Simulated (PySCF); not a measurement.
## Electronic structure of C5H14NTa (Ta(NEt)Me3) in real space

The calculation's input:

```
{"job": {"kind": "uv", "xc": "PBE0", "basis": "def2-SVPD", "ip": false, "nstates": 10}, "charge": 0, "multiplicity": 1}
Ta    -0.160647     0.242854    -0.910647
N     -0.159557     0.252560     0.854243
C     -0.141748     0.228062     2.274177
C      0.578896    -0.991914     2.832090
H      0.342052     1.147689     2.654693
H     -1.179339     0.250592     2.658481
H      0.568782    -0.984138     3.933125
H      0.095282    -1.918939     2.488489
H      1.626084    -1.010459     2.494489
C      1.919397     0.225479    -1.506815
H      1.998028     0.288233    -2.610173
H      2.422733    -0.703853    -1.185542
H      2.490428     1.067069    -1.077924
C     -1.183765     2.049076    -1.525486
H     -1.282321     2.073068    -2.628760
H     -0.621430     2.949406    -1.219025
H     -2.195250     2.138776    -1.092827
C     -1.188082    -1.568103    -1.502722
H     -2.197037    -1.651329    -1.063052
H     -0.625460    -2.466704    -1.191438
H     -1.293776    -1.601455    -2.604957
```

Command:

```sh
OMP_NUM_THREADS=1 python probes_run.py task.json out
```

Geometry: PBE0-D3(BJ)/def2-SVP; core potentials replace the inner electrons of Ta.

Computed with PySCF 2.14.0, PBE0/def2-SVPD, SCF density, gas phase, scalar-relativistic core potentials on the heavy atoms.

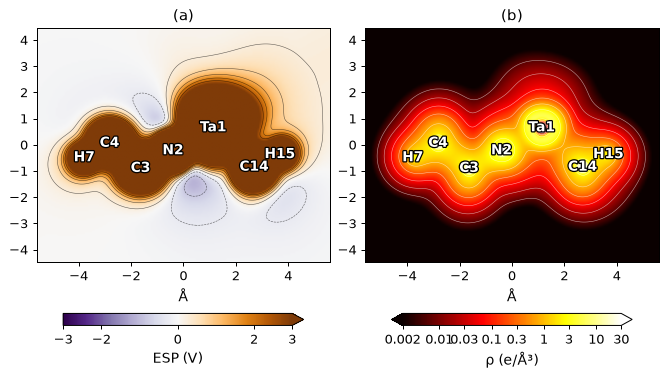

Figure 1. (a) electrostatic potential; (b) electron density on the plane of atoms N2, C3 and C4.

Q: What do the fields say about this system?

A: Atoms in the plane: Ta, N, C and H.
C–N (1.42 Å): ρ at the midpoint is about 2 e/Å³.
C–C (1.52 Å): ρ at the midpoint is about 1.7 e/Å³.
Ta–N (1.76 Å): the density is about 1.4 e/Å³ at the midpoint.
C–Ta (2.17 Å): ρ is about 0.79 e/Å³ halfway.
C–H (1.10 Å): ρ is about 1.9 e/Å³ halfway.
In this plane, outside the dense part of the molecule, the potential is most negative (−1.1 V) near N2.

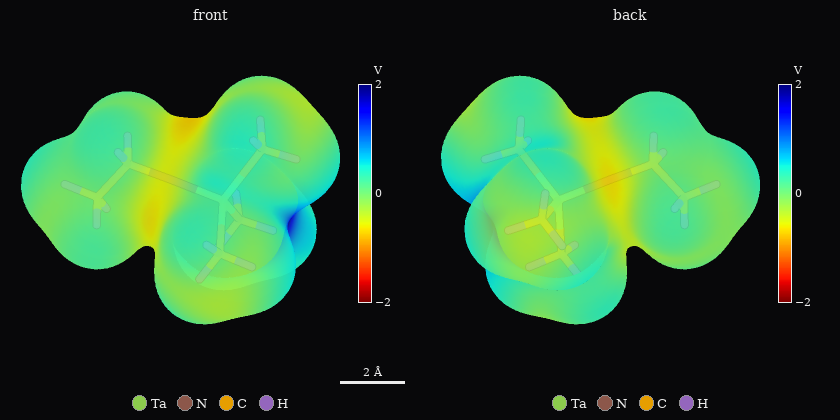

Figure 2. The molecular electrostatic potential painted on the density surface at 0.001 e/bohr³, seen from the front and from behind; the colour scale runs from red (negative) to blue (positive).

Q: Describe the electrostatic potential map.

A: The most negative region (about −0.7 V) lies over N2 and C14, the most positive (about +1.6 V) over Ta1.

Q: What dipole moment does the calculation give?

A: Its dipole moment is 0.46 D.

The TDDFT PBE0/def2-SVPD run behind this (21 atoms in its input) took 3.8 min of wall time on one thread of Intel Xeon at 2.5 GHz, with a peak memory of 1.3 GiB. The host was shared, so the time is rough.
